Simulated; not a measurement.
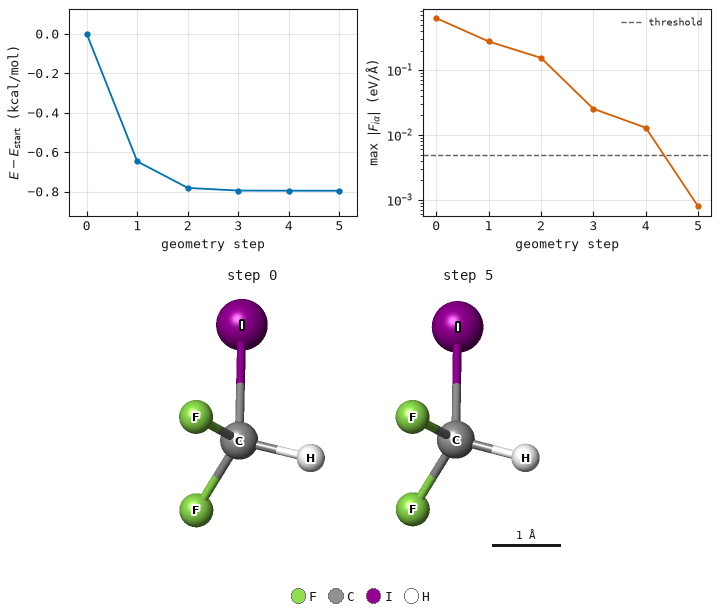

First and last geometry of a relaxation of CHF2I, with the history of the run. The picture is a ball-and-stick view, seen from a free direction.

The start comes from PBE-D4/def2-SVP.

Computed with RKS PBE0-D4/def2-TZVP.

The input:
```yaml
crystal:
  periodic: [false, false, false]
  atoms:
    - {symbol: F, position_ang: [0.215943, -0.544042, 1.274302]}
    - {symbol: C, position_ang: [0.207659, -0.035493, 0.034930]}
    - {symbol: F, position_ang: [0.635210, -0.961543, -0.833312]}
    - {symbol: I, position_ang: [-1.847171, 0.590062, -0.497857]}
    - {symbol: H, position_ang: [0.838259, 0.877316, -0.019562]}
basis:
  gaussian: {orbitals: def2-TZVP}
hamiltonian: {xc: pbe0, dispersion: d4}
relax: {f_tol: 0.005, max_steps: 150}
```

What do the curves and the structures tell?

It converged. The atom that moves furthest after the best rigid fit is I4 (0.041 Å). Largest moves by element: I 0.041 Å, C 0.021 Å, H 0.018 Å, F 0.017 Å. Some distances before and after: C2–I4 2.213 → 2.153 Å, C2–H5 1.111 → 1.090 Å, C2–F3 1.339 → 1.334 Å. After 5 geometry steps the energy has fallen by 0.80 kcal/mol. Largest force component: 0.63 eV/Å at the start, 0.00079 eV/Å at the end. The run took roughly 27 core-seconds on a shared host.
